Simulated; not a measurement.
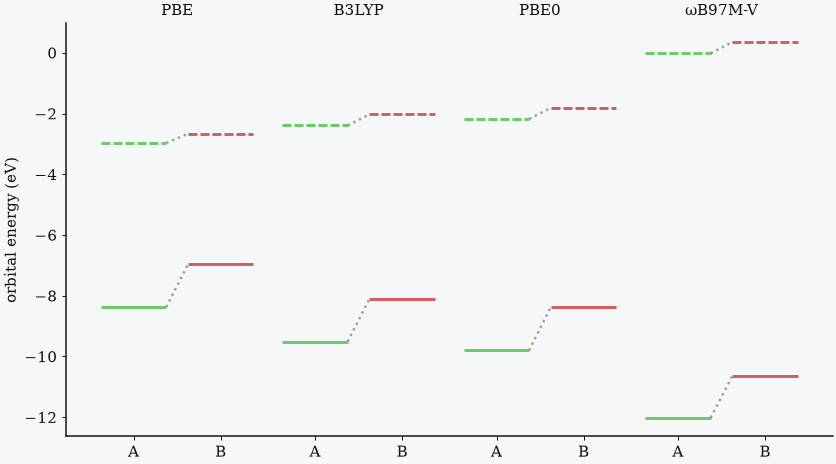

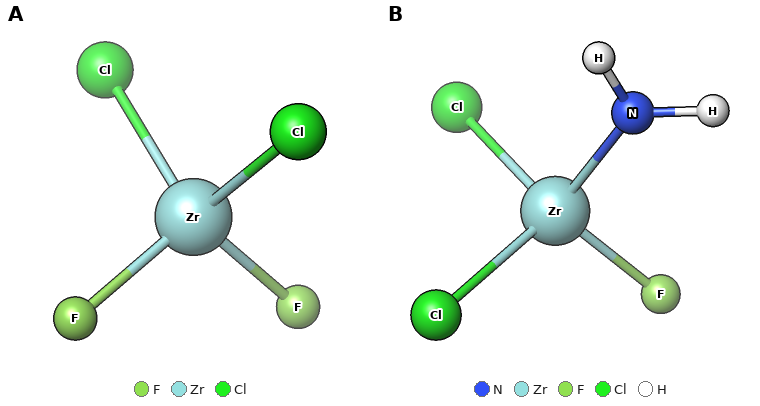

One change: A, ZrCl₂F₂ (SMILES [F][Zr]([F])([Cl])[Cl]), becomes B, ZrNH₂Cl₂F (SMILES [NH2][Zr]([F])([Cl])[Cl]). F on Zr is replaced by NH₂. HOMO (solid) and LUMO (dashed) computed in def2-TZVPP at PBE0-D4/def2-TZVP geometries, both minima by their frequencies, gas phase. Empty levels above zero depend strongly on the basis.

### What does the change do to HOMO and LUMO?

PBE: the HOMO rises by 1.41 eV, the LUMO rises by 0.31 eV, and the separation goes from 5.40 to 4.30 eV. B3LYP: the HOMO rises by 1.41 eV, the LUMO rises by 0.36 eV, and the separation goes from 7.12 to 6.07 eV. PBE0: the HOMO rises by 1.44 eV, the LUMO rises by 0.37 eV, and the separation goes from 7.62 to 6.55 eV. ωB97M-V: the HOMO rises by 1.38 eV, the LUMO rises by 0.37 eV, and the separation goes from 12.00 to 11.00 eV.

### Do the functionals agree on the effect?

They agree on the direction for both levels; the HOMO shift lies between 1.38 and 1.44 eV and the LUMO shift between 0.31 and 0.37 eV, while the separations themselves differ by up to 6.7 eV between functionals.

Known limits of this run: core potentials past krypton.
